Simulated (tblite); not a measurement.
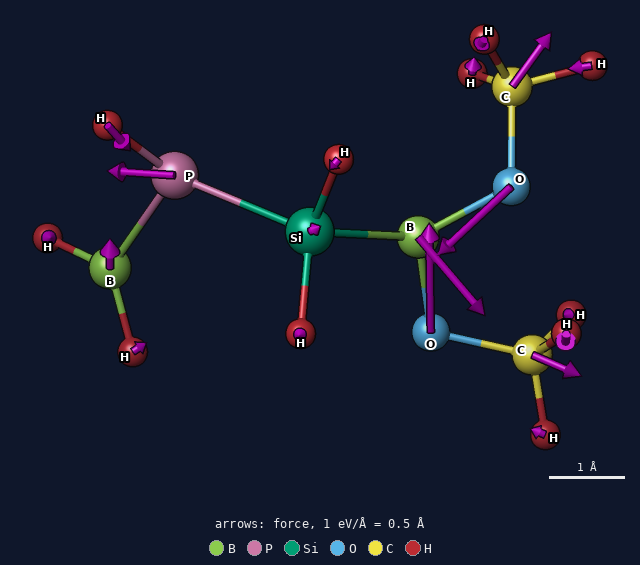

Starting geometry of C2H11B2O2PSi with the computed forces as purple arrows. The picture is a ball-and-stick view, seen at a tilt.

The calculation used GFN2-xTB geometry optimisation, gas phase in tblite 0.8.0. 

What follows when this structure is relaxed?

It isn't relaxed: the largest force vector, on an O atom, is 3.37 eV/Å. The final displacements have little in common with the starting forces (cosine between the two patterns 0.24). The largest move after the best rigid fit is that of an H atom, 2.37 Å. By element the largest moves are H 2.37 Å, B 1.10 Å, O 0.95 Å, C 0.67 Å, P 0.43 Å, Si 0.41 Å. Near-neighbour distances that change, for instance: B–O 1.474 → 1.353 Å, B–P 1.921 → 1.827 Å, P–Si 2.169 → 2.256 Å, H–P 1.438 → 1.377 Å. Among the angles between lasting bonds that change: B–O–C 108.6° → 123.7°, Si–P–H 114.8° → 102.5°, Si–B–O 115.9° → 127.5°. Among other motions, groups turn about C–O by about 100°, B–P by about 50°, C–O by about 50°. The energy falls by 2.028 eV in 147 geometry steps. Cost: 2.3 s on 1 thread of Arm Neoverse N1, on a shared host.
